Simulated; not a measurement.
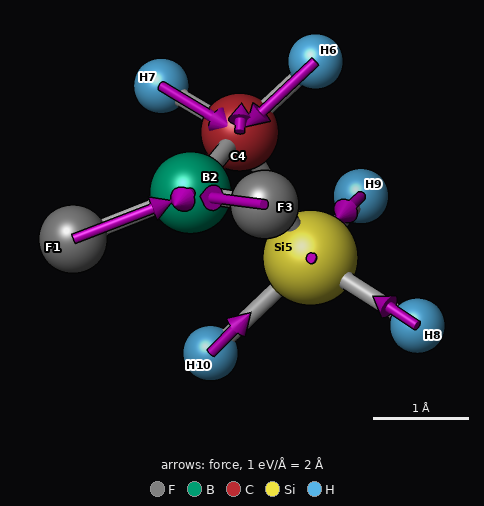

Starting geometry of CH5BF2Si with the computed forces as purple arrows. A ball-and-stick model, seen from a free direction.

The start comes from PBE-D4/def2-SVP.

The calculation used RKS PBE0-D4/def2-TZVP. Set-up: force threshold 0.005 eV/Å; at most 150 steps.

### Is this structure relaxed? If not, where do the atoms go?

It isn't relaxed: the largest force vector, on F3, is 0.58 eV/Å. The final displacements follow the starting forces only in part (cosine between the two patterns 0.47). Over 7 accepted moves (10 points after the start) the energy falls by 0.031 eV. The largest force component goes from 0.54 to 0.0018 eV/Å. The line search rejected the trial steps at points 2, 4, 9 of the run, counted from 0. The forces were under the threshold at step 7 (counted from 0), but the run went on from there. H9 moves most after the best rigid fit: 0.044 Å. By element the largest moves are H 0.044 Å, F 0.043 Å, C 0.023 Å, B 0.010 Å, Si 0.004 Å. Near-neighbour distances that change, for instance: C4–Si5 1.907 → 1.887 Å, Si5–H10 1.504 → 1.486 Å, C4–H6 1.109 → 1.093 Å, B2–F3 1.336 → 1.324 Å.

Timing: the PBE0-D4/def2-TZVP relaxation behind this (10 atoms in its input) took 32 s of wall time on 4 threads of Arm Neoverse V1. Command: `dft run in.yaml --threads 4 --pin off --events-out ev --progress --plain --max-ram 10444MiB`. The host was shared, so the time is rough. The program was a development build.
